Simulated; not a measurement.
# Scatterers in a linear Pt chain

Aim: how strongly do single defects scatter electrons in this chain?

Method: DFT PBEsol, plane waves, PAW; relaxation of a chain's period, in the first sound run; inputs show where later runs differ.

## (1) The structure

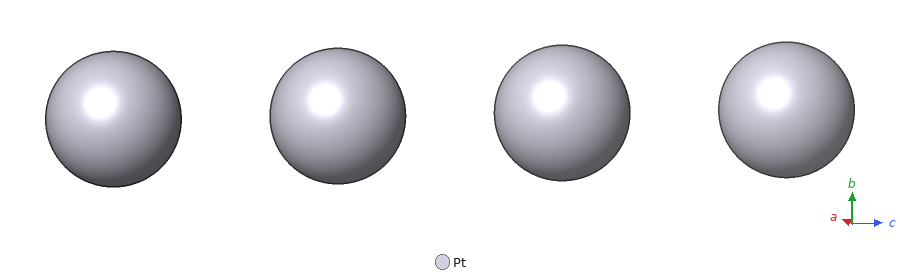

The starting structure, seen from the side, with the c axis across the page (platinum light grey). 1×1×3 cells are drawn. Some periodic images of atoms are drawn too.

The cell holds 1 atom: 1 Pt. Its edges and angles: a = 7.500 Å, b = 7.500 Å, c = 2.530 Å, α = 90.0°, β = 90.0°, γ = 90.0°. Vacuum lies along a and b. The structure's axis is c.

## (2) Relaxation of atoms and period

Band widths follow the bond lengths, so the chain is relaxed first. The atoms and the third cell vector are free; the box across stays fixed as vacuum. Moments are seeded so that a magnetic state can form if it lies lower. A Fermi-Dirac smearing is set since the result may be a metal. The pressure printed is a third of the stress's trace over the whole box, vacuum included; only the stress along the axis is relaxed.

File input.yaml:

```yaml
crystal:
  lattice:
    - [7.5, 0.0, 0.0]
    - [0.0, 7.5, 0.0]
    - [0.0, 0.0, 2.5296]
  atoms:
    - { symbol: Pt, position: [0.5, 0.5, 0.0], spin: 0.6 }
magnetization:
  spin_polarized: true
kpoints:
  mp_grid: { grid: [1, 1, 32] }
scf:
  occupations: { method: fermi_dirac, width: 0.05 }
hamiltonian:
  xc: pbesol
relax:
  cell: { fix: [a, b, alpha, beta, gamma] }
  max_steps: 60
```

Launch:

```bash
$ dft run input.yaml --threads 4 --pin off --max-ram 8192MiB --backend cpu --events-out ev --progress --plain --runs-dir out
```

Numbers of over 12 decimals in the logs are rounded to 6 here.

What it wrote:

```text
Engine: dft, aarch64-unknown-linux-gnu
Pseudopotentials: kind: paw
Pseudopotential: Pt, paw, valence charge 18, recommended cutoff 420 eV (normal), Pt.paw
Functional definition: PBEsol
  exchange = pbesol_x
  correlation = pbesol_c
Crystal: 1 atoms, lattice volume = 142.290 Å³
Basis set: ecut = 420 eV, 2777 PW (Γ), exchange–correlation on 108×108×36 points (8 copies of the dense FFT grid, shifted against one another)
Bands: 14, of which v1, the nominal top of the filled ones, is band 9 counted from 1 (8 counted from 0)
Symmetry: 16 space group operations
Space group: P4/mmm (ITA 123), of the structure as read, at distance tolerance 5.2e-5 Å
Magnetic group: BNS 123.339 (UNI 999), of the structure as read, at distance tolerance 5.2e-5 Å
k-points: 17 of 32
Non-local potential: Pt, projectors of the file, l = 0: 3, l = 1: 2, l = 2: 2, l = 3: 1
PAW form: soft (Blöchl's): semilocal exchange-correlation on the pseudo side does not see the compensation charge
PAW frozen core: Pt, regenerated for the run's functional, and the local potential with it (the file was generated under x = pbe(κ = 0.804, μ = 0.219515), c = pbe(β = 0.066725))
PAW one-centre angular grid: Pt, 590 points (default); XC on 64 Gauss nodes
Initial density: superposition of atomic densities (neutral atoms: chi_scale 0, normalization atom)
Starting moments: Σ|m| = 0.6 μB on 1 of 1 site
Initial wavefunctions: pseudopotential atomic-orbital guess
Functional: x = pbesol(κ = 0.804, μ = 0.123457), c = pbesol(β = 0.046)
iter 1 solved again at ethr=3.00e-3 eV; its pass at ethr=3.10e-3 eV (dr2=5.40e-1 eV) is discarded
SCF iter   1: F=—  HF=-12380.224314 eV  |F-HF|=—  |Δ(HF+E_count)|=         —  Δρ=1.19e-2 (↑1.18e-2 ↓1.19e-2)  dr2=5.41e-1  dr2_m=6.62e-3  M=0.558 μB ∫|m|=0.558 μB  β_m=0.30  ethr=3.00e-3  ⟨swp⟩=1.0  Hψ=3093  notcnv=0
Mixer restart at iter 1: flushing history
preconditioner: auto → LDOS  [metal: Δε(μ)=0.083 eV  Ē_g=7.486 eV  σ=0.050 eV  W_gap=0.38  n_scr=20 (ndim 8)  ℏωp=9.8 eV  f_vac=0.709  D(μ)=3.56/eV (n_scr^D=20)]
spin=Collinear: LDOS preconditioning applied to the charge; magnetization (m = ρ↑ − ρ↓) channel mixes plain (no charge-response kernel on spin).
SCF iter   2: F=—  HF=-12380.265761 eV  |F-HF|=—  |Δ(HF+E_count)|=   4.14e-2  Δρ=7.44e-3 (↑7.14e-3 ↓7.44e-3)  dr2=1.67e-1  dr2_m=4.58e-3  M=0.539 μB ∫|m|=0.539 μB  β_m=0.49  ethr=3.00e-3  ⟨swp⟩=2.1  Hψ=638  notcnv=0
SCF iter   3: F=—  HF=-12380.403298 eV  |F-HF|=—  |Δ(HF+E_count)|=         —  Δρ=5.22e-3 (↑4.75e-3 ↓5.22e-3)  dr2=8.96e-3  dr2_m=2.56e-2  M=0.275 μB ∫|m|=0.275 μB  β_m=0.49  ethr=9.27e-4  ⟨swp⟩=2.3  Hψ=960  notcnv=0
Mixer restart at iter 3: flushing history
SCF iter   4: F=—  HF=-12380.417596 eV  |F-HF|=—  |Δ(HF+E_count)|=   1.43e-2  Δρ=3.67e-3 (↑3.67e-3 ↓3.45e-3)  dr2=2.43e-3  dr2_m=1.45e-2  M=0.207 μB ∫|m|=0.207 μB  β_m=0.70  ethr=4.98e-5  ⟨swp⟩=2.9  Hψ=921  notcnv=0  defer=2
SCF iter   5: F=—  HF=-12380.428101 eV  |F-HF|=—  |Δ(HF+E_count)|=   1.05e-2  Δρ=1.06e-3 (↑6.41e-4 ↓1.06e-3)  dr2=6.30e-4  dr2_m=7.62e-4  M=0.071 μB ∫|m|=0.071 μB  β_m=0.75  ethr=1.35e-5  ⟨swp⟩=2.0  Hψ=972  notcnv=0  defer=6
SCF iter   6: F=—  HF=-12380.428098 eV  |F-HF|=—  |Δ(HF+E_count)|=   2.29e-6  Δρ=5.04e-4 (↑3.03e-4 ↓5.04e-4)  dr2=3.22e-5  dr2_m=1.96e-4  M=0.035 μB ∫|m|=0.035 μB  β_m=0.87  ethr=3.50e-6  ⟨swp⟩=2.1  Hψ=854  notcnv=0  defer=10
SCF iter   7: F=—  HF=-12380.428333 eV  |F-HF|=—  |Δ(HF+E_count)|=   2.35e-4  Δρ=1.28e-4 (↑8.81e-5 ↓1.28e-4)  dr2=1.43e-5  dr2_m=1.12e-5  M=0.008 μB ∫|m|=0.008 μB  β_m=0.86  ethr=1.79e-7  ⟨swp⟩=2.4  Hψ=889  notcnv=0  defer=10
SCF iter   8: F=—  HF=-12380.428321 eV  |F-HF|=—  |Δ(HF+E_count)|=   1.15e-5  Δρ=2.51e-5 (↑1.66e-5 ↓2.51e-5)  dr2=7.20e-7  dr2_m=3.45e-7  M=0.002 μB ∫|m|=0.002 μB  β_m=0.93  ethr=7.97e-8  ⟨swp⟩=2.5  Hψ=731  notcnv=0  defer=10
SCF iter   9: F=—  HF=-12380.428324 eV  |F-HF|=—  |Δ(HF+E_count)|=   2.66e-6  Δρ=1.02e-5 (↑5.68e-6 ↓1.02e-5)  dr2=6.53e-8  dr2_m=4.79e-8  M=0.000 μB ∫|m|=0.000 μB  β_m=0.89  ethr=4.00e-9  ⟨swp⟩=2.0  Hψ=741  notcnv=0  defer=10
SCF iter  10: F=—  HF=-12380.428324 eV  |F-HF|=—  |Δ(HF+E_count)|=   7.22e-8  Δρ=2.17e-6 (↑2.17e-6 ↓1.48e-6)  dr2=1.91e-9  dr2_m=3.39e-9  M=0.000 μB ∫|m|=0.000 μB  β_m=0.94  ethr=3.63e-10  ⟨swp⟩=2.1  Hψ=760  notcnv=0  defer=10
SCF iter  11: F=—  HF=-12380.428324 eV  |F-HF|=—  |Δ(HF+E_count)|=   7.67e-9  Δρ=3.02e-7 (↑3.02e-7 ↓2.31e-7)  dr2=9.72e-11  dr2_m=7.22e-11  M=0.000 μB ∫|m|=0.000 μB  β_m=0.97  ethr=1.06e-11  ⟨swp⟩=2.0  Hψ=770  notcnv=0  defer=10
SCF iter  12: F=-12380.428324 eV  HF=-12380.428324 eV  |F-HF|=1.82e-12  |Δ(HF+E_count)|=  2.95e-10  Δρ=6.99e-8 (↑3.40e-8 ↓6.99e-8)  dr2=8.79e-12  dr2_m=1.27e-12  M=-0.000 μB ∫|m|=0.000 μB  ethr=1.00e-12  ⟨swp⟩=1.0  Hψ=1304  notcnv=0
WARN: the starting moments were not kept: the SCF closed with an absolute magnetisation of 1.8e-6 μB, where they sum to 0.6 μB in size (1 site). That is at most 0.1 of that sum. Measured as dr2_m measures the in/out step, that magnetisation stands 1.4e-12 eV from none, at or under the dr2_threshold of 1.0e-7 eV: it is no larger than a step whose dr2_m would equal this threshold. The system may hold no moment; this SC [...]
SCF 1 converged in 12 iterations: F = -12380.428324 eV  dr2 = 8.79e-12
  greatest PAW one-centre occupation: 1.000 electrons in one spin orbital (limit 2), on the Pt atom at site 0 (counted from 0), in its partial waves of l = 0
relax step   1: F+E_penalty+E_count = -12380.42832421 eV  Δ(F+E_penalty+E_count) = +0.000e0 eV  max|allowed force component| = 0.000e0 eV/Å  Δτ_max = 0.0000 Å  P = -2.333 GPa  Ω = 142.290 Å³  fix = [a, b, alpha, beta, gamma]  reactions: a -0.094, b -0.094 GPa  (12 SCF iters, dr2 threshold 1.00e-7 eV, accepted)
Crystal: 1 atoms, lattice volume = 135.353 Å³
Basis set: ecut = 420 eV, 2625 PW (Γ), exchange–correlation on 108×108×36 points (8 copies of the dense FFT grid, shifted against one another)
Initial density: handed on by an earlier stage of this run
Starting moments: Σ|m| = 0.6 μB on 1 of 1 site; this step starts from the density that it was given
Initial wavefunctions: those handed on with the density
iter 1 solved again at ethr=2.69e-5 eV; its pass at ethr=3.10e-3 eV (dr2=4.84e-3 eV) is discarded
SCF iter   1: F=—  HF=-12380.670279 eV  |F-HF|=—  |Δ(HF+E_count)|=         —  Δρ=1.53e-3 (↑1.53e-3 ↓1.10e-3)  dr2=4.68e-3  dr2_m=1.15e-4  M=0.020 μB ∫|m|=0.021 μB  β_m=0.65  ethr=2.69e-5  ⟨swp⟩=1.6  Hψ=3394  notcnv=0
preconditioner: auto → LDOS  [metal: Δε(μ)=0.021 eV  Ē_g=8.046 eV  σ=0.050 eV  W_gap=0.10  n_scr=8 (ndim 8)  ℏωp=10.1 eV  f_vac=0.711  D(μ)=1.66/eV (n_scr^D=8)]
[...]
iter 7 did not close the SCF: its close was put off for a magnetic moment that had not settled (scf_convergence_deferred on its scf_iter line)
SCF iter   7: F=-12380.712233 eV  HF=-12380.712233 eV  |F-HF|=3.64e-11  |Δ(HF+E_count)|=  5.75e-10  Δρ=3.65e-7 (↑2.08e-7 ↓3.65e-7)  dr2=3.62e-10  dr2_m=2.83e-11  M=0.000 μB ∫|m|=0.000 μB  β_m=0.92  ethr=6.19e-12  ⟨swp⟩=1.0  Hψ=1386  notcnv=0
SCF iter   8: F=-12380.712233 eV  HF=-12380.712233 eV  |F-HF|=1.82e-12  |Δ(HF+E_count)|=  1.58e-10  Δρ=4.67e-8 (↑4.67e-8 ↓3.43e-8)  dr2=4.47e-13  dr2_m=1.70e-12  M=0.000 μB ∫|m|=0.000 μB  ethr=2.01e-12  ⟨swp⟩=1.0  Hψ=1282  notcnv=0
the starting moments were not kept: the SCF closed with an absolute magnetisation of 1.6e-6 μB, where they sum to 0.6 μB in size (1 site). That is at most 0.1 of that sum. Measured as dr2_m measures the in/out step, that magnetisation stands 1.1e-12 eV from none, at or under the dr2_threshold of 1.0e-7 eV: it is no larger than a step whose dr2_m would equal this threshold.
SCF 3 converged in 8 iterations: F = -12380.712233 eV  dr2 = 4.47e-13
relax step   3: F+E_penalty+E_count = -12380.71223337 eV  Δ(F+E_penalty+E_count) = -4.424e-2 eV  max|allowed force component| = 0.000e0 eV/Å  Δτ_max = 0.0000 Å  P = +0.780 GPa  Ω = 128.282 Å³  energy of the carried Pulay correction = +1.347e-3 eV  fix = [a, b, alpha, beta, gamma]  reactions: a -0.094, b -0.094 GPa  (8 SCF iters, dr2 threshold 1.00e-7 eV, accepted)
[...]
relax step   4: F+E_penalty+E_count = -12380.72868914 eV  Δ(F+E_penalty+E_count) = -1.646e-2 eV  max|allowed force component| = 0.000e0 eV/Å  Δτ_max = 0.0000 Å  P = -0.230 GPa  Ω = 131.101 Å³  energy of the carried Pulay correction = +1.074e-3 eV  fix = [a, b, alpha, beta, gamma]  reactions: a -0.095, b -0.095 GPa  (7 SCF iters, dr2 threshold 1.00e-7 eV, accepted)
[...]
relax step   5: F+E_penalty+E_count = -12380.72955512 eV  Δ(F+E_penalty+E_count) = -8.660e-4 eV  max|allowed force component| = 0.000e0 eV/Å  Δτ_max = 0.0000 Å  P = -0.067 GPa  Ω = 130.594 Å³  energy of the carried Pulay correction = +1.123e-3 eV  fix = [a, b, alpha, beta, gamma]  reactions: a -0.095, b -0.095 GPa  (7 SCF iters, dr2 threshold 1.00e-7 eV, accepted)
Basis set: ecut = 420 eV, 2527 PW (Γ), exchange–correlation on 108×108×32 points (8 copies of the dense FFT grid, shifted against one another)
Initial wavefunctions: pseudopotential atomic-orbital guess (no wavefunctions were taken with the density)
iter 1 solved again at ethr=3.08e-7 eV; its pass at ethr=3.10e-3 eV (dr2=5.55e-5 eV) is discarded
SCF iter   1: F=—  HF=-12380.728336 eV  |F-HF|=—  |Δ(HF+E_count)|=         —  Δρ=8.25e-5 (↑8.25e-5 ↓8.24e-5)  dr2=6.44e-6  dr2_m=1.42e-12  M=-0.000 μB ∫|m|=0.000 μB  β_m=0.65  ethr=3.08e-7  ⟨swp⟩=3.2  Hψ=3879  notcnv=0
preconditioner: auto → LDOS  [metal: Δε(μ)=0.075 eV  Ē_g=8.488 eV  σ=0.050 eV  W_gap=0.34  n_scr=8 (ndim 8)  ℏωp=10.3 eV  f_vac=0.713  D(μ)=1.55/eV (n_scr^D=8)]
spin=Collinear: LDOS preconditioning applied to the charge; magnetization (m = ρ↑ − ρ↓) channel mixes plain (no charge-response kernel on spin).
SCF iter   2: F=—  HF=-12380.728343 eV  |F-HF|=—  |Δ(HF+E_count)|=   7.25e-6  Δρ=2.63e-5 (↑2.63e-5 ↓2.63e-5)  dr2=5.22e-7  dr2_m=5.97e-14  M=0.000 μB ∫|m|=0.000 μB  β_m=0.58  ethr=3.58e-8  ⟨swp⟩=2.2  Hψ=772  notcnv=0
SCF iter   3: F=—  HF=-12380.728343 eV  |F-HF|=—  |Δ(HF+E_count)|=   3.65e-7  Δρ=6.10e-6 (↑6.10e-6 ↓6.10e-6)  dr2=3.65e-8  dr2_m=1.35e-14  M=0.000 μB ∫|m|=0.000 μB  β_m=0.75  ethr=2.90e-9  ⟨swp⟩=2.0  Hψ=780  notcnv=0
SCF iter   4: F=—  HF=-12380.728343 eV  |F-HF|=—  |Δ(HF+E_count)|=   7.31e-8  Δρ=7.31e-7 (↑7.31e-7 ↓7.31e-7)  dr2=1.65e-9  dr2_m=1.41e-15  M=0.000 μB ∫|m|=0.000 μB  β_m=0.69  ethr=2.03e-10  ⟨swp⟩=2.2  Hψ=646  notcnv=0
SCF iter   5: F=—  HF=-12380.728343 eV  |F-HF|=—  |Δ(HF+E_count)|=   4.25e-9  Δρ=2.15e-7 (↑2.15e-7 ↓2.14e-7)  dr2=9.79e-11  dr2_m=4.39e-16  M=0.000 μB ∫|m|=0.000 μB  β_m=0.77  ethr=9.16e-12  ⟨swp⟩=2.6  Hψ=770  notcnv=0
SCF iter   6: F=—  HF=-12380.728343 eV  |F-HF|=—  |Δ(HF+E_count)|=   2.18e-8  Δρ=1.27e-8 (↑1.27e-8 ↓1.25e-8)  dr2=1.89e-13  dr2_m=2.70e-17  M=0.000 μB ∫|m|=0.000 μB  β_m=0.80  ethr=1.00e-12  ⟨swp⟩=1.8  Hψ=562  notcnv=0
SCF iter   7: F=-12380.728343 eV  HF=-12380.728343 eV  |F-HF|=3.64e-12  |Δ(HF+E_count)|=  1.82e-12  Δρ=4.04e-9 (↑4.00e-9 ↓4.04e-9)  dr2=5.55e-14  dr2_m=3.04e-18  M=0.000 μB ∫|m|=0.000 μB  ethr=1.00e-12  ⟨swp⟩=3.9  Hψ=1676  notcnv=0
the starting moments were not kept: the SCF closed with an absolute magnetisation of 2.1e-9 μB, where they sum to 0.6 μB in size (1 site). That is at most 0.1 of that sum. Measured as dr2_m measures the in/out step, that magnetisation stands 2.1e-18 eV from none, at or under the dr2_threshold of 1.0e-11 eV: it is no larger than a step whose dr2_m would equal this threshold.
SCF 6 converged in 7 iterations: F = -12380.728343 eV  dr2 = 5.55e-14
relax step   6: F+E_penalty+E_count = -12380.72834321 eV  Δ(F+E_penalty+E_count) = +1.212e-3 eV  max|allowed force component| = 0.000e0 eV/Å  Δτ_max = 0.0000 Å  P = -0.067 GPa  Ω = 130.594 Å³  fix = [a, b, alpha, beta, gamma]  reactions: a -0.093, b -0.093 GPa  stress off target by 1.41e-2 GPa on what of the cell is left free  SCF on the basis re-selected at this cell (its energy is not comparable with the rows above)  (7 SCF iters)
basis re-selected at this cell: Δ(F+E_penalty+E_count) = +1.212e-3 eV, ΔP = -0.000 GPa vs the last step (what re-selecting the basis moved, of the pressure what is left beyond the Pulay correction that the steps carried, after the strain that the cell walked since its last selection, with what the two solves' SCF thresholds leave and, on support functions, any second-order correction that the steps lacked; it is no measure of the basis error at this ecutwfc). The dense FFT grid was sized anew with the basis: this SCF ran on 54×54×16 points, the steps before it on 54×54×18, so part of this shift can come from that change (see relax.cell in the input reference). [rest of the remark cut]
SCF converged after 7 iterations
Magnetization: 0.0000 μB (9.0000 up, 9.0000 down)
Absolute magnetization: 0.0000 μB (∫|ρ↑−ρ↓|, with the PAW one-centre terms)
Spin contamination: 0.0000 ħ² per cell (⟨S²⟩ above its minimum at these occupations)
Per-site moments (μB) at R_I (Å): [(1.4317416182727185e-9, 0.957689)]
Free energy (F): -12380.728343 eV
Harris-Foulkes:  -12380.728343 eV  (|F-HF|=3.64e-12)
Internal energy: -12380.716263 eV  (E = F + TS)
E sigma→0 (E₀):  -12380.722303 eV
Entropy (-TS):   -0.012080 eV (-12.080 meV/atom)
Fermi energy:    -2.790080 eV
--- Per-component energies (eV) ---
  E_band       = -577.838329
  E_kinetic    = 637.169196
  E_local      = -5448.561826  (includes V_loc(G=0)·N_el)
  E_nonlocal   = 205.283180
  E_hartree    = 2310.159228
  E_xc         = -257.079530
  E_vxc        = -297.889907  (∫ρ·V_xc dr)
  E_paw        = -9317.855705  (= ΣΔE_a)
  E_vpaw       = -294.157613  (= ΣTr[D̂ρ^β])
  E_aug_tail   = 0.000194  (compensation charges beyond the density's cutoff)
  E_ewald      = -510.117982
  E_core_change = 0.286981  (= ΣΔE_core)
  E_smearing   = -0.012080  (= −TS)
  E_closure    = -0.000000  (closes the sum)
  Σ components = -12380.728343   (vs F -12380.728343, Δ=0.00e0)
--- Forces (eV/Å), atoms counted from 1 ---
  atom   1  Pt    -0.00000000    -0.00000000    -0.00000000
  max |Σ_I F_I| component: 1.26e-28 eV/Å
--- Stress (GPa, compression-positive) ---
       -0.093227       0.000000      -0.000000
        0.000000      -0.093227      -0.000000
       -0.000000      -0.000000      -0.014112
  P = ⅓ Tr σ = -0.0669 GPa (-0.669 kbar)
--- Relaxed structure (5 steps of the walk, 5 accepted, 1 SCFs on fresh bases) ---
  F+E_penalty+E_count = -12380.72834321 eV   max|allowed force component| = 0.000e0 eV/Å   (the final SCF, on the basis selected at the relaxed cell)
  cell:  # Å, volume = 130.5940 Å³
    - [7.5, 0.0, 0.0]
    - [0.0, 7.5, 0.0]
    - [0.0, 0.0, 2.321670]
  atoms:
    - { symbol: Pt, position: [0.5, 0.5, 0.0] }
```

Wall time 7 s (4 threads of Arm Neoverse V2, shared host); peak memory 0.41 GiB.

The steps of the relaxation:

```
step  energy less that of the first step (eV)  largest force component (eV/Å)  pressure (GPa)  volume (Å³)
   1                                   0.0000                          0.0000           -2.33       142.29
   2                                  -0.2397                          0.0000           -1.34       135.35
   3                                  -0.2839                          0.0000            0.78       128.28
   4                                  -0.3004                          0.0000           -0.23       131.10
   5                                  -0.3012                          0.0000           -0.07       130.59
  6*                                  -0.3000                          0.0000           -0.07       130.59
```

Relaxation steps marked * repeat the geometry before them on a plane-wave basis chosen anew for their cell, so energy and pressure can jump there.

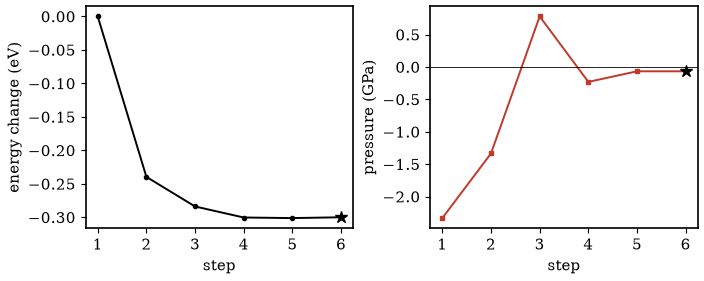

Energy and pressure along the relaxation. Stars mark steps on a basis chosen anew.

```
cell as run  before  after  change
      c (Å)   2.530  2.322  -8.2 %
```

Final coordinates:

```
Pt
1.0
     7.50000    0.00000    0.00000
     0.00000    7.50000    0.00000
     0.00000    0.00000    2.32167
Pt
1
Cartesian
  3.7500 3.7500 0.0000
```

This step gave:

```yaml
energy_at_zero_smearing: -12380.7223 eV
cell_length_along_the_wire: 2.322 Å
```

The cell's length comes to 2.322 Å with no moment.

[end of part 1 of 5]

[Logs are printed without paths, hosts, clocks, repeated set-up lines and the standing remarks that a program may print on its own settings, such as how far it seeks lower states.]

[Hosts, paths, dates, database ids (printed as entryN), source tags and the programs' standing remarks are cut or masked in the printed files.]
